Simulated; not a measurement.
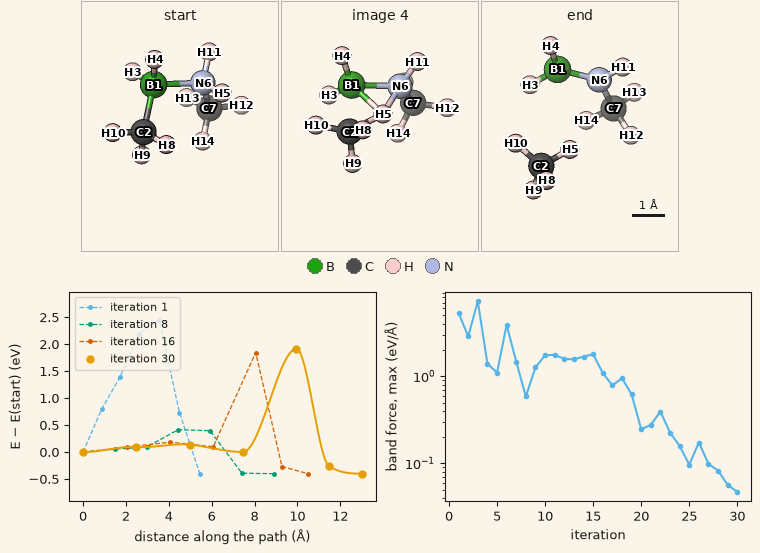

A search for the minimum-energy path of C$_{2}$H$_{10}$BN by the nudged elastic band. Images are numbered from 0 (start) to 6 (end). The plot follows the band through its iterations. A ball-and-stick model, seen from a free direction.

Level of theory: RKS r2SCAN-D4/6-31G. Set-up: 5 movable images; climbing image; force threshold 0.05 eV/Å; iteration limit 60; starting path through a guess of the saddle point.

### Did the band converge, and can the barrier be trusted?

The run is converged, with reservations. The band converged in 30 iterations. The largest component of the band force went from 5.3 to 0.047 eV/Å. The climbing image converged on the top of the path. Its vibrational analysis gives one imaginary mode (1354i cm⁻¹), as a transition state must have. The first iteration put the highest image at 2.46 eV. The highest point, image 4, lies 1.92 eV above the start and 2.32 eV above the end; the end is at −0.40 eV relative to the start. The profile has 2 maxima (images 2, 4) with a dip at image 3 (+0.01 eV), so the process runs in steps.

The run took 11 min on 1 thread of Arm Neoverse V1, on a shared host, peak memory 0.14 GiB.
